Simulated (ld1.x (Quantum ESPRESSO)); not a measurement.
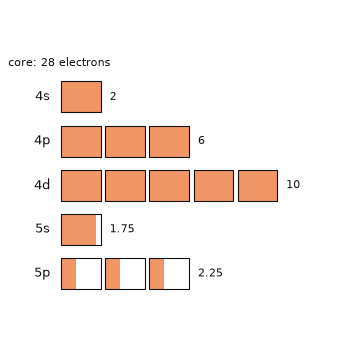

The valence shells of the reference configuration: a box for each of the 2l + 1 orbitals, shaded by the share of the shell that is filled, with the electron count at the right.

# Pseudopotential generation for Sn (part 1 of 2)

Tin (Sn, Z = 50), core [Ar] 3d10, reference valence 4s2 4p6 4d10 5s1.75 5p2.25, valence charge 22. Computed at this level: ultrasoft potential, LDA (PZ), scalar-relativistic, made with ld1.x (Quantum ESPRESSO) 7.5.

### Input file
```
 &input
   title='Sn', zed=50., rel=1, dft='PZ', iswitch=3,
   config='[Kr] 4d10 5s1.75 5p2.25',
   nld=3, rlderiv=2.00, eminld=-12.0, emaxld=5.0, deld=0.04
 /
 &inputp
   pseudotype=3, tm=.true., lloc=-1, rcloc=1.40,
   nlcc=.true., rcore=0.75,
   which_augfun='PSQ', rmatch_augfun_nc=.true.,
   file_pseudopw='Sn.UPF', file_wfcaegen='ae.wfc', file_wfcncgen='nc.wfc', file_beta='beta', file_chi='chi', file_wfcusgen='us.wfc'
 /
6
4S  1  0   2.00   0.00  1.35  1.60  0.0
5S  2  0   1.75   0.00  1.35  1.60  0.0
4P  2  1   6.00   0.00  1.45  1.65  0.0
5P  3  1   2.25   0.00  1.45  1.65  0.0
4D  3  2  10.00   0.00  1.45  1.85  0.0
4D  3  2   0.00  -1.50  1.45  1.85  0.0
 &test
   configts(1)='4s2 4p6 4d10 5s1.75 5p2.25'
 /
```

### Input of the test run
```
 &input
   title='Sn', zed=50., rel=1, dft='PZ', iswitch=2,
   config='[Kr] 4d10 5s1.75 5p2.25'
 /
 &test
   file_pseudo='Sn.UPF', nconf=10,
   configts(1)='4s2 4p6 4d10 5s1.75 5p2.25',
   configts(2)='4s2 4p6 4d10 5s2 5p2',
   configts(3)='4s2 4p6 4d10 5s2 5p1',
   configts(4)='4s2 4p6 4d10 5s2 5p0',
   configts(5)='4s2 4p6 4d10 5s2 5p2.3',
   configts(6)='4s2 4p5 4d10 5s2 5p2',
   configts(7)='4s2 4p6 4d10 5s0 5p0',
   configts(8)='4s2 4p6 4d10 5s0 5p4',
   configts(9)='4s2 4p6 4d10 5s1.75 5p2.25', lsdts(9)=1,
   configts(10)='4s2 4p6 4d10 5s2 5p2', lsdts(10)=1
 /
```

Run as:
```bash
ld1.x < Sn.in > Sn.out
```

### Output
```
     Program LD1 v.7.5
     --------------------------- All-electron run ----------------------------

     Sn
     scalar relativistic calculation

     atomic number is 50.00
     dft =PZ   lsd =0 sic =0 latt =0  beta=0.20 tr2=1.0E-14
     Exchange-correlation= PZ
                           (   1   1   0   0   0   0   0)
     mesh =1243 r(mesh) = 100.78374 a.u. xmin = -7.00 dx = 0.01250
     1 Ry =  13.60569312 eV, c = 137.03599908

     n l     nl                  e(Ry)          e(Ha)          e(eV)
     1 0     1S 1( 2.00)     -2130.0320     -1065.0160    -28980.5616
     2 0     2S 1( 2.00)      -321.6503      -160.8252     -4376.2759
     2 1     2P 1( 6.00)      -288.9254      -144.4627     -3931.0299
     3 0     3S 1( 2.00)       -62.0543       -31.0271      -844.2912
     3 1     3P 1( 6.00)       -51.3594       -25.6797      -698.7808
     4 0     4S 1( 2.00)        -9.8521        -4.9261      -134.0449
     4 1     4P 1( 6.00)        -6.6111        -3.3055       -89.9480
     3 2     3D 1(10.00)       -34.8449       -17.4224      -474.0887
     4 2     4D 1(10.00)        -1.9311        -0.9656       -26.2742
     5 0     5S 1( 1.75)        -0.8116        -0.4058       -11.0422
     5 1     5P 1( 2.25)        -0.2964        -0.1482        -4.0326

     final scf error:  6.0E-15 reached in  41 iterations

     Etot =  -12343.603657 Ry,   -6171.801828 Ha, -167943.283386 eV

     Ekin =   12884.482019 Ry,    6442.241010 Ha,  175302.308403 eV
     Encl =  -29858.524419 Ry,  -14929.262210 Ha, -406245.920356 eV
     Eh   =    4949.164613 Ry,    2474.582306 Ha,   67336.814939 eV
     Exc  =    -318.725870 Ry,    -159.362935 Ha,   -4336.486371 eV

     normalization and overlap integrals

     s(1S/1S) =  1.000000  <r> =   0.0291  <r2> =    0.0011  r(max) =   0.0188
     s(2S/2S) =  1.000000  <r> =   0.1256  <r2> =    0.0186  r(max) =   0.1068
     s(2P/2P) =  1.000000  <r> =   0.1096  <r2> =    0.0147  r(max) =   0.0853
     s(3S/3S) =  1.000000  <r> =   0.3399  <r2> =    0.1321  r(max) =   0.3090
     s(3P/3P) =  1.000000  <r> =   0.3381  <r2> =    0.1327  r(max) =   0.3013
     s(4S/4S) =  1.000000  <r> =   0.8183  <r2> =    0.7583  r(max) =   0.7412
     s(4P/4P) =  1.000000  <r> =   0.8857  <r2> =    0.8975  r(max) =   0.7890
     s(3D/3D) =  1.000000  <r> =   0.3148  <r2> =    0.1177  r(max) =   0.2498
     s(4D/4D) =  1.000000  <r> =   1.1001  <r2> =    1.4417  r(max) =   0.8829
     s(5S/5S) =  1.000000  <r> =   2.3740  <r2> =    6.4418  r(max) =   1.9897
     s(5P/5P) =  1.000000  <r> =   3.1912  <r2> =   11.9147  r(max) =   2.5231

     ------------------------ End of All-electron run ------------------------

     --------------------- Generating US pseudopotential ---------------------

      Generating local potential from pseudized AE potential:
      Matching radius rcloc =   1.4000

      Local pseudo, rcloc= 1.402 Estimated cut-off energy=    12.71 Ry

      Computing core charge for nlcc:

       r > 0.75 : true rho core
       r < 0.75 : rho core = a sin(br)/r    a=   6.00  b=   3.77

      Integrated core pseudo-charge :   1.39
      Wfc-us  4S rcutus= 1.589  Estimated cut-off energy=    22.94 Ry
      Wfc-us  5S rcutus= 1.589  Estimated cut-off energy=    46.88 Ry
      Wfc-us  4P rcutus= 1.670  Estimated cut-off energy=    31.67 Ry
      Wfc-us  5P rcutus= 1.670  Estimated cut-off energy=    59.44 Ry
      Wfc-us  4D rcutus= 1.846  Estimated cut-off energy=    35.40 Ry
      Wfc-us  4D rcutus= 1.846  Estimated cut-off energy=    42.97 Ry

     Q pseudized with Bessel functions
     Expected ecutrho=     195.9819 due to l1=  2   l2=  2

     ------------------- End of pseudopotential generation -------------------

     --------------------------- All-electron run ----------------------------

     Sn
     scalar relativistic calculation

     atomic number is 50.00
     dft =PZ   lsd =0 sic =0 latt =0  beta=0.20 tr2=1.0E-14
     Exchange-correlation= PZ
                           (   1   1   0   0   0   0   0)
     mesh =1243 r(mesh) = 100.78374 a.u. xmin = -7.00 dx = 0.01250
     1 Ry =  13.60569312 eV, c = 137.03599908

     n l     nl                  e(Ry)          e(Ha)          e(eV)
     1 0     1S 1( 2.00)     -2130.0320     -1065.0160    -28980.5616
     2 0     2S 1( 2.00)      -321.6503      -160.8252     -4376.2759
     2 1     2P 1( 6.00)      -288.9254      -144.4627     -3931.0299
     3 0     3S 1( 2.00)       -62.0543       -31.0271      -844.2912
     3 1     3P 1( 6.00)       -51.3594       -25.6797      -698.7808
     4 0     4S 1( 2.00)        -9.8521        -4.9261      -134.0449
     4 1     4P 1( 6.00)        -6.6111        -3.3055       -89.9480
     3 2     3D 1(10.00)       -34.8449       -17.4224      -474.0887
     4 2     4D 1(10.00)        -1.9311        -0.9656       -26.2742
     5 0     5S 1( 1.75)        -0.8116        -0.4058       -11.0422
     5 1     5P 1( 2.25)        -0.2964        -0.1482        -4.0326

     final scf error:  6.0E-15 reached in  41 iterations

     Etot =  -12343.603657 Ry,   -6171.801828 Ha, -167943.283386 eV

     Ekin =   12884.482019 Ry,    6442.241010 Ha,  175302.308403 eV
     Encl =  -29858.524419 Ry,  -14929.262210 Ha, -406245.920356 eV
     Eh   =    4949.164613 Ry,    2474.582306 Ha,   67336.814939 eV
     Exc  =    -318.725870 Ry,    -159.362935 Ha,   -4336.486371 eV

     normalization and overlap integrals

     s(1S/1S) =  1.000000  <r> =   0.0291  <r2> =    0.0011  r(max) =   0.0188
     s(2S/2S) =  1.000000  <r> =   0.1256  <r2> =    0.0186  r(max) =   0.1068
     s(2P/2P) =  1.000000  <r> =   0.1096  <r2> =    0.0147  r(max) =   0.0853
     s(3S/3S) =  1.000000  <r> =   0.3399  <r2> =    0.1321  r(max) =   0.3090
     s(3P/3P) =  1.000000  <r> =   0.3381  <r2> =    0.1327  r(max) =   0.3013
     s(4S/4S) =  1.000000  <r> =   0.8183  <r2> =    0.7583  r(max) =   0.7412
     s(4P/4P) =  1.000000  <r> =   0.8857  <r2> =    0.8975  r(max) =   0.7890
     s(3D/3D) =  1.000000  <r> =   0.3148  <r2> =    0.1177  r(max) =   0.2498
     s(4D/4D) =  1.000000  <r> =   1.1001  <r2> =    1.4417  r(max) =   0.8829
     s(5S/5S) =  1.000000  <r> =   2.3740  <r2> =    6.4418  r(max) =   1.9897
     s(5P/5P) =  1.000000  <r> =   3.1912  <r2> =   11.9147  r(max) =   2.5231

     ------------------------ End of All-electron run ------------------------

     Computing logarithmic derivative in   2.00220
     Computing logarithmic derivative in   2.00220
     Computing the partial wave expansion
     R is outside the sphere for l=    0 j= 0.00
     R is outside the sphere for l=    0 j= 0.00
     R is outside the sphere for l=    1 j= 0.00
     R is outside the sphere for l=    1 j= 0.00
     R is outside the sphere for l=    2 j= 0.00
     R is outside the sphere for l=    2 j= 0.00

     ---------------------- Testing the pseudopotential ----------------------

     Sn
     scalar relativistic calculation

     atomic number is 50.00   valence charge is 22.00
     dft =PZ   lsd =0 sic =0 latt =0  beta=0.20 tr2=1.0E-14
     mesh =1243 r(mesh) = 100.78374 xmin = -7.00 dx = 0.01250

     n l     nl             e AE (Ry)        e PS (Ry)    De AE-PS (Ry)
     1 0     4S   1( 2.00)       -9.85212       -9.85200       -0.00012
     2 1     4P   1( 6.00)       -6.61106       -6.61095       -0.00011
     3 2     4D   1(10.00)       -1.93112       -1.93103       -0.00009
     2 0     5S   1( 1.75)       -0.81159       -0.81157       -0.00002
     3 1     5P   1( 2.25)       -0.29639       -0.29638       -0.00001

     eps = 6.9E-16  iter =  6

     Etot =  -12343.603657 Ry,   -6171.801828 Ha, -167943.283386 eV
     Etotps =  -434.576879 Ry,    -217.288440 Ha,   -5912.719660 eV

     Ekin =      84.149357 Ry,      42.074678 Ha,    1144.910323 eV
     Encl =    -897.141822 Ry,    -448.570911 Ha,  -12206.236317 eV
     Ehrt =     361.587831 Ry,     180.793916 Ha,    4919.653067 eV
     Ecxc =     -39.137229 Ry,     -19.568614 Ha,    -532.489126 eV
     (Ecc =      -2.045330 Ry,      -1.022665 Ha,     -27.828134 eV)
     Epseu=      55.964984 Ry,      27.982492 Ha,     761.442392 eV

     ---------------------- End of pseudopotential test ----------------------
```

### Output of the test run (extracts)
```
     ---------------------- Testing the pseudopotential ----------------------

     Sn
     scalar relativistic calculation

     atomic number is 50.00   valence charge is 22.00
     dft =PZ   lsd =0 sic =0 latt =0  beta=0.20 tr2=1.0E-14
     mesh =1243 r(mesh) = 100.78374 xmin = -7.00 dx = 0.01250

     n l     nl             e AE (Ry)        e PS (Ry)    De AE-PS (Ry)
     1 0     4S   1( 2.00)       -9.85212       -9.85200       -0.00012
     2 1     4P   1( 6.00)       -6.61106       -6.61095       -0.00011
     3 2     4D   1(10.00)       -1.93112       -1.93103       -0.00009
     2 0     5S   1( 1.75)       -0.81159       -0.81157       -0.00002
     3 1     5P   1( 2.25)       -0.29639       -0.29638       -0.00001

     eps = 6.9E-16  iter =  6

     Etot =  -12343.603657 Ry,   -6171.801828 Ha, -167943.283383 eV
     Etotps =  -434.576879 Ry,    -217.288440 Ha,   -5912.719660 eV

     Ekin =      84.149357 Ry,      42.074678 Ha,    1144.910323 eV
     Encl =    -897.141822 Ry,    -448.570911 Ha,  -12206.236317 eV
     Ehrt =     361.587831 Ry,     180.793916 Ha,    4919.653067 eV
     Ecxc =     -39.137229 Ry,     -19.568614 Ha,    -532.489126 eV
     (Ecc =      -2.045330 Ry,      -1.022665 Ha,     -27.828134 eV)
     Epseu=      55.964984 Ry,      27.982492 Ha,     761.442392 eV

     ---------------------- End of pseudopotential test ----------------------

     ---------------------- Testing the pseudopotential ----------------------

     Sn
     scalar relativistic calculation

     atomic number is 50.00   valence charge is 22.00
     dft =PZ   lsd =0 sic =0 latt =0  beta=0.20 tr2=1.0E-14
     mesh =1243 r(mesh) = 100.78374 xmin = -7.00 dx = 0.01250

     n l     nl             e AE (Ry)        e PS (Ry)    De AE-PS (Ry)
     1 0     4S   1( 2.00)       -9.82320       -9.81770       -0.00550  !
     2 1     4P   1( 6.00)       -6.58226       -6.57783       -0.00442
     3 2     4D   1(10.00)       -1.90340       -1.90109       -0.00231
     2 0     5S   1( 2.00)       -0.79485       -0.79315       -0.00170
     3 1     5P   1( 2.00)       -0.28469       -0.28591        0.00123

     eps = 3.0E-15  iter = 13

     Etot =  -12343.731820 Ry,   -6171.865910 Ha, -167945.027140 eV
     Etotps =  -434.704685 Ry,    -217.352343 Ha,   -5914.458547 eV
     dEtot_ae =      -0.128164 Ry
     dEtot_ps =      -0.127806 Ry,   Delta E=      -0.000358 Ry

     Ekin =      84.028672 Ry,      42.014336 Ha,    1143.268329 eV
     Encl =    -897.908393 Ry,    -448.954196 Ha,  -12216.666046 eV
     Ehrt =     362.218132 Ry,     181.109066 Ha,    4928.228753 eV
     Ecxc =     -39.170022 Ry,     -19.585011 Ha,    -532.935301 eV
     (Ecc =      -2.045330 Ry,      -1.022665 Ha,     -27.828134 eV)
     Epseu=      56.126925 Ry,      28.063463 Ha,     763.645718 eV

     ---------------------- End of pseudopotential test ----------------------

     ---------------------- Testing the pseudopotential ----------------------

     Sn
     scalar relativistic calculation

     atomic number is 50.00   valence charge is 22.00
     dft =PZ   lsd =0 sic =0 latt =0  beta=0.20 tr2=1.0E-14
     mesh =1243 r(mesh) = 100.78374 xmin = -7.00 dx = 0.01250

     n l     nl             e AE (Ry)        e PS (Ry)    De AE-PS (Ry)
     1 0     4S   1( 2.00)      -10.41561      -10.39488       -0.02072  !
     2 1     4P   1( 6.00)       -7.17457       -7.15822       -0.01635  !
     3 2     4D   1(10.00)       -2.49354       -2.48647       -0.00707  !
     2 0     5S   1( 2.00)       -1.33488       -1.33129       -0.00359
     3 1     5P   1( 1.00)       -0.77361       -0.78364        0.01004  !

     eps = 8.9E-15  iter = 18

     Etot =  -12343.210118 Ry,   -6171.605059 Ha, -167937.929014 eV
     Etotps =  -434.178404 Ry,    -217.089202 Ha,   -5907.298124 eV
     dEtot_ae =       0.393539 Ry
     dEtot_ps =       0.398476 Ry,   Delta E=      -0.004937 Ry

     Ekin =      81.166684 Ry,      40.583342 Ha,    1104.328998 eV
     Encl =    -885.266495 Ry,    -442.633247 Ha,  -12044.664259 eV
     Ehrt =     349.777447 Ry,     174.888724 Ha,    4758.964606 eV
     Ecxc =     -38.752466 Ry,     -19.376233 Ha,    -527.254160 eV
     (Ecc =      -2.045330 Ry,      -1.022665 Ha,     -27.828134 eV)
     Epseu=      58.896425 Ry,      29.448213 Ha,     801.326690 eV

     ---------------------- End of pseudopotential test ----------------------

     ---------------------- Testing the pseudopotential ----------------------

     Sn
     scalar relativistic calculation

     atomic number is 50.00   valence charge is 22.00
     dft =PZ   lsd =0 sic =0 latt =0  beta=0.20 tr2=1.0E-14
     mesh =1243 r(mesh) = 100.78374 xmin = -7.00 dx = 0.01250

     n l     nl             e AE (Ry)        e PS (Ry)    De AE-PS (Ry)
     1 0     4S   1( 2.00)      -11.11615      -11.07293       -0.04322  !
     2 1     4P   1( 6.00)       -7.87466       -7.84269       -0.03196  !
     3 2     4D   1(10.00)       -3.18876       -3.18303       -0.00573  !
     2 0     5S   1( 2.00)       -1.95023       -1.95044        0.00021
     3 1     5P   1( 0.00)       -1.33277       -1.38375        0.05097  !

     eps = 5.3E-16  iter = 10

     Etot =  -12342.161717 Ry,   -6171.080858 Ha, -167923.664793 eV
     Etotps =  -433.104366 Ry,    -216.552183 Ha,   -5892.685093 eV
     dEtot_ae =       1.441940 Ry
     dEtot_ps =       1.472514 Ry,   Delta E=      -0.030574 Ry

     Ekin =      73.723496 Ry,      36.861748 Ha,    1003.059268 eV
     Encl =    -870.494063 Ry,    -435.247032 Ha,  -11843.675092 eV
     Ehrt =     335.648534 Ry,     167.824267 Ha,    4566.730949 eV
     Ecxc =     -38.259612 Ry,     -19.129806 Ha,    -520.548536 eV
     (Ecc =      -2.045330 Ry,      -1.022665 Ha,     -27.828134 eV)
     Epseu=      66.277279 Ry,      33.138639 Ha,     901.748318 eV

     ---------------------- End of pseudopotential test ----------------------
```

(Continued in part 2.) Outcome of the run: generated, but the overlap operator is not positive, so unusable.

Time and hardware: the calculation behind this took 2.1 s of wall time on one thread (processor not recorded).
